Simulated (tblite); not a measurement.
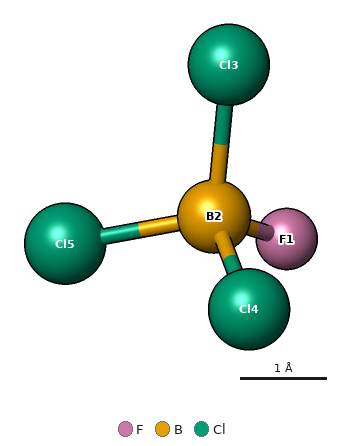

Fig. 1: The input geometry (ball-and-stick view, seen at a tilt; atoms are numbered from 1 in the order of the input). Bond lengths as drawn: B–Cl 1.86 Å and B–F 1.37 Å.

BCl3F (charge −1): geometry relaxation

The run: geometry relaxation of BCl3F, charge −1, SMILES F[B-](Cl)(Cl)Cl. Method and program: GFN2-xTB, R-SCC (tblite 0.8.0).

The geometry comes from this level: GFN2-xTB.

### Input file (xtb_job.py)
```python
"""GFN2-xTB geometry optimisation"""
import json
import numpy as np
from tblite.interface import Calculator
from tblite.interface import symbols_to_numbers
from scipy.optimize import minimize

symbols = list(map(str, np.loadtxt("input.xyz", skiprows=2, usecols=0, dtype=str, ndmin=1)))
numbers = np.array(symbols_to_numbers(symbols))
positions = np.loadtxt("input.xyz", skiprows=2, usecols=(1, 2, 3), ndmin=2) / 0.52917721

calc = Calculator("GFN2-xTB", numbers, positions, charge=-1, uhf=0)
calc.set("verbosity", 0)
calc.set("accuracy", 0.01)
last, frames, energies, grads = [None], [], [], []

def fun(x):
    calc.update(x.reshape(-1, 3))
    last[0] = calc.singlepoint(last[0])
    return float(last[0].get('energy')), last[0].get('gradient').ravel()

def show(x):
    e, g = fun(x)
    frames.append(x.reshape(-1, 3).tolist())
    energies.append(e)
    grads.append(g.reshape(-1, 3).tolist())
    print(f"{len(energies) - 1:4d} {e:16.9f} {np.abs(g).max():12.3e} {np.linalg.norm(g):12.3e}")

print("step      energy/Eh       max grad     grad norm")
show(positions.ravel())
opt = minimize(fun, positions.ravel(), jac=True, method="BFGS", callback=show, options={"gtol": 3e-05, "maxiter": 500})
print("converged:", opt.success, "-", opt.message)
fun(opt.x)
sp = last[0]
final = opt.x.reshape(-1, 3)
print("final geometry (angstrom)")
for s, p in zip(symbols, final * 0.529177210903):
    print(f"{s:<2} {p[0]:12.6f} {p[1]:12.6f} {p[2]:12.6f}")
print(f"Total energy: {sp.get('energy') * 627.5095:.8f} kcal/mol")
eps = np.atleast_2d(sp.get("orbital-energies")) * 27.211386
occ = np.atleast_2d(sp.get("orbital-occupations"))
filled = occ.sum(axis=0) if eps.shape[0] == 1 else occ[0]
homo = np.nonzero(filled > 0.5)[0].max()
print("  MO   occupation   energy/eV")
for i in range(max(0, homo - 4), min(eps.shape[1], homo + 5)):
    print(f"{i + 1:4d} {filled[i]:10.4f} {eps[0, i]:12.4f}")
mu = sp.get("dipole") * 2.541746
print(f"Dipole moment: {np.linalg.norm(mu):.4f} D, components " + " ".join(f"{c:.4f}" for c in mu))
q = sp.get("charges")
print("Charges:", " ".join(f"{s}{i + 1}={c:+.4f}" for i, (s, c) in enumerate(zip(symbols, q))))
out = {k: np.asarray(sp.get(k)).tolist() for k in ("energy", "gradient", "charges", "dipole", "orbital-energies", "orbital-occupations")}
out.update(symbols=symbols, positions=(positions * 0.529177210903).tolist(), final=final.tolist(), frames=frames, step_energies=energies, grads=grads, success=bool(opt.success))
json.dump(out, open("results.json", "w"))
```

### File input.xyz
```
5

F      0.869080    -0.917170     0.738550
B      0.058880    -0.062460     0.047650
Cl    -1.256120     0.596740     1.187520
Cl    -0.741290    -0.969790    -1.360090
Cl     1.069450     1.352680    -0.613630
```

Command:
```bash
python xtb_job.py
```

### Log
```
step      energy/Eh       max grad     grad norm
   0    -20.036065927    4.581e-04    9.025e-04
   1    -20.036066674    3.667e-04    7.569e-04
   2    -20.036067882    2.621e-04    4.717e-04
   3    -20.036068639    1.188e-04    2.177e-04
   4    -20.036068682    9.706e-05    1.748e-04
   5    -20.036068746    5.121e-05    1.260e-04
   6    -20.036068790    6.919e-05    1.379e-04
   7    -20.036068812    6.043e-05    1.210e-04
   8    -20.036068833    2.821e-05    6.548e-05
converged: True - Optimization terminated successfully.
final geometry (angstrom)
F      0.870027    -0.916612     0.738511
B      0.058248    -0.061419     0.049434
Cl    -1.255676     0.596816     1.187285
Cl    -0.741095    -0.969402    -1.361618
Cl     1.068496     1.350617    -0.613613
Total energy: -12572.82353526 kcal/mol
  MO   occupation   energy/eV
  12     2.0000      -7.6115
  13     2.0000      -7.6113
  14     2.0000      -7.3790
  15     2.0000      -7.3787
  16     2.0000      -7.3622
  17     0.0000       1.3722
  18     0.0000       2.4454
  19     0.0000       2.4465
  20     0.0000       4.7357
Dipole moment: 1.5274 D, components 0.9074 -0.9568 0.7707
Charges: F1=-0.3520 B2=+0.6163 Cl3=-0.4214 Cl4=-0.4214 Cl5=-0.4214
```

### Trajectory as extended XYZ (Å, eV, eV/Å), 9 frames, from step=0 to step=8
```
5
Properties=species:S:1:pos:R:3:forces:R:3 step=0 energy=-545.20913
F     0.8691   -0.9172    0.7386    0.0109   0.0003  -0.0019
B     0.0589   -0.0625    0.0476   -0.0110   0.0236   0.0205
Cl   -1.2561    0.5967    1.1875    0.0099  -0.0021  -0.0094
Cl   -0.7413   -0.9698   -1.3601    0.0006  -0.0005  -0.0129
Cl    1.0695    1.3527   -0.6136   -0.0104  -0.0213   0.0038
5
Properties=species:S:1:pos:R:3:forces:R:3 step=1 energy=-545.20915
F     0.8692   -0.9172    0.7385    0.0082   0.0022  -0.0027
B     0.0588   -0.0622    0.0479   -0.0079   0.0178   0.0189
Cl   -1.2560    0.5967    1.1874    0.0081  -0.0015  -0.0076
Cl   -0.7413   -0.9698   -1.3602    0.0006   0.0000  -0.0116
Cl    1.0693    1.3525   -0.6136   -0.0091  -0.0186   0.0030
5
Properties=species:S:1:pos:R:3:forces:R:3 step=2 energy=-545.20918
F     0.8694   -0.9171    0.7385    0.0041   0.0044  -0.0027
B     0.0585   -0.0617    0.0484   -0.0028   0.0073   0.0135
Cl   -1.2558    0.5967    1.1872    0.0041  -0.0001  -0.0034
Cl   -0.7413   -0.9698   -1.3605    0.0007   0.0010  -0.0086
Cl    1.0691    1.3520   -0.6135   -0.0060  -0.0126   0.0013
5
Properties=species:S:1:pos:R:3:forces:R:3 step=3 energy=-545.20920
F     0.8698   -0.9169    0.7383   -0.0002   0.0049  -0.0007
B     0.0583   -0.0611    0.0492    0.0026  -0.0061   0.0029
Cl   -1.2555    0.5966    1.1869   -0.0021   0.0018   0.0029
Cl   -0.7412   -0.9698   -1.3611    0.0007   0.0024  -0.0038
Cl    1.0687    1.3511   -0.6134   -0.0011  -0.0030  -0.0014
5
Properties=species:S:1:pos:R:3:forces:R:3 step=4 energy=-545.20920
F     0.8698   -0.9169    0.7383    0.0007   0.0033   0.0005
B     0.0583   -0.0611    0.0493    0.0015  -0.0050   0.0011
Cl   -1.2555    0.5967    1.1869   -0.0022   0.0017   0.0030
Cl   -0.7412   -0.9697   -1.3611    0.0007   0.0023  -0.0032
Cl    1.0687    1.3511   -0.6134   -0.0008  -0.0023  -0.0015
5
Properties=species:S:1:pos:R:3:forces:R:3 step=5 energy=-545.20920
F     0.8698   -0.9168    0.7383    0.0021   0.0003   0.0024
B     0.0583   -0.0612    0.0494   -0.0008  -0.0020  -0.0013
Cl   -1.2555    0.5967    1.1870   -0.0017   0.0010   0.0026
Cl   -0.7412   -0.9697   -1.3613    0.0008   0.0021  -0.0022
Cl    1.0686    1.3509   -0.6134   -0.0004  -0.0014  -0.0015
5
Properties=species:S:1:pos:R:3:forces:R:3 step=6 energy=-545.20921
F     0.8699   -0.9167    0.7383    0.0026  -0.0021   0.0036
B     0.0583   -0.0613    0.0495   -0.0024   0.0009  -0.0030
Cl   -1.2556    0.5968    1.1871   -0.0009   0.0001   0.0018
Cl   -0.7412   -0.9696   -1.3614    0.0008   0.0017  -0.0008
Cl    1.0686    1.3508   -0.6135   -0.0002  -0.0006  -0.0015
5
Properties=species:S:1:pos:R:3:forces:R:3 step=7 energy=-545.20921
F     0.8700   -0.9166    0.7384    0.0018  -0.0022   0.0031
B     0.0583   -0.0614    0.0495   -0.0023   0.0017  -0.0027
Cl   -1.2556    0.5968    1.1872   -0.0002  -0.0005   0.0010
Cl   -0.7411   -0.9695   -1.3615    0.0008   0.0014  -0.0001
Cl    1.0685    1.3507   -0.6135   -0.0001  -0.0003  -0.0014
5
Properties=species:S:1:pos:R:3:forces:R:3 step=8 energy=-545.20921
F     0.8700   -0.9166    0.7385   -0.0003  -0.0011   0.0014
B     0.0583   -0.0614    0.0494   -0.0009   0.0013  -0.0009
Cl   -1.2557    0.5968    1.1873    0.0006  -0.0011   0.0001
Cl   -0.7411   -0.9694   -1.3616    0.0008   0.0009   0.0005
Cl    1.0685    1.3506   -0.6136   -0.0002  -0.0001  -0.0011
```

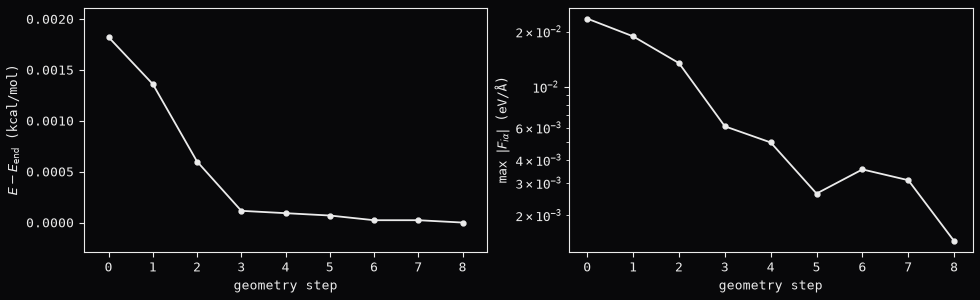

Fig. 2: Progress of the relaxation, step by step (steps are counted from 0). No atom moves by more than 0.005 Å after the best rigid fit. The energy falls by next to nothing (0.0 kcal/mol) in 8 geometry steps. Largest force component: 0.024 eV/Å at the start, 0.0014 eV/Å at the end.

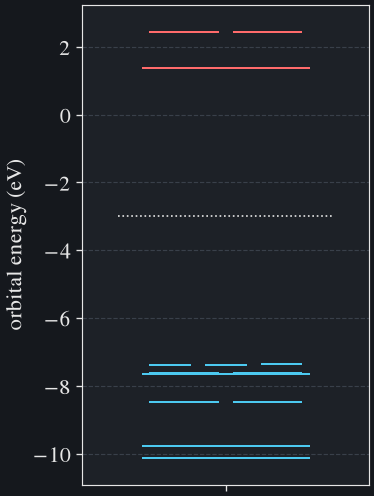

Fig. 3: Orbital energies near the frontier; the dotted line parts filled from empty levels, and levels within 0.02 eV of each other stand side by side. Highest filled −7.36 eV, lowest empty 1.37 eV, 8.73 eV apart.

### Summary

| quantity | value |
| --- | --- |
| outcome | converged |
| total energy | −20.036069 hartree |
| basis functions | 35 |
| largest force | 0.002 eV/Å |
| HOMO | −7.36 eV |
| LUMO | 1.37 eV |
| hardware | 1 thread of Intel Xeon @ 2.70GHz, 189 GiB of memory available, shared host |
| wall time | 0.68 s |
| peak memory | 0.081 GiB |
